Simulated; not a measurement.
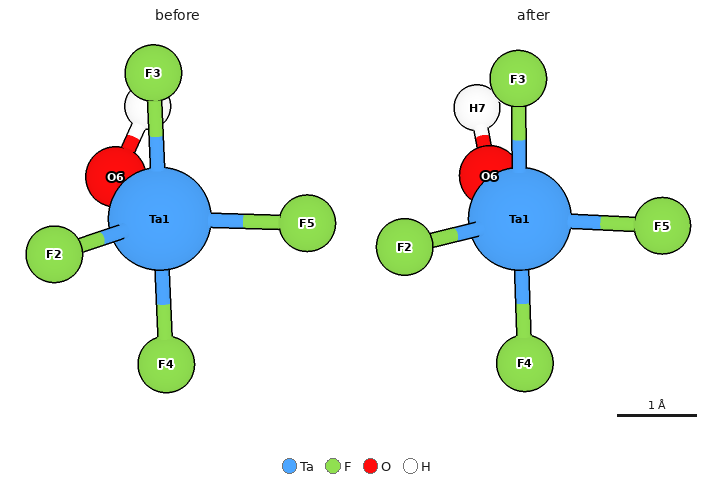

The structure of TaHOF4 before (left) and after (right) a relaxation, at one scale.

A ball-and-stick model, seen from a free direction.

The run prepares the start of a later molecular dynamics calculation, from a guessed geometry.

The calculation used an electronic-structure code, RKS r2SCAN-D4/def2-SVP. Settings: no spin polarisation; force threshold 0.02 eV/Å; at most 40 steps.

What changed between the two?

The energy falls by 12.0 kcal/mol in 7 geometry steps. The largest force component goes from 2.7 to 0.016 eV/Å. The atom that moves furthest after the best rigid fit is H7 (0.35 Å). Largest moves by element: H 0.35 Å, O 0.25 Å, F 0.24 Å, Ta 0.05 Å. Among the contacts that change: Ta1–O6 2.020 → 1.875 Å, Ta1–F2 1.930 → 1.872 Å, O6–H7 1.010 → 0.966 Å, Ta1–F4 1.930 → 1.889 Å. Bond angles that change, for instance: Ta1–O6–H7 109.5° → 133.4°, F3–Ta1–F4 180.0° → 173.3°, F2–Ta1–F5 120.0° → 126.3°. Among other motions, groups turn about Ta1–O6 by about 35°. The run took 33 s on 2 threads of AMD EPYC 7R32 (Zen 2), on a shared host, peak memory 0.19 GiB.
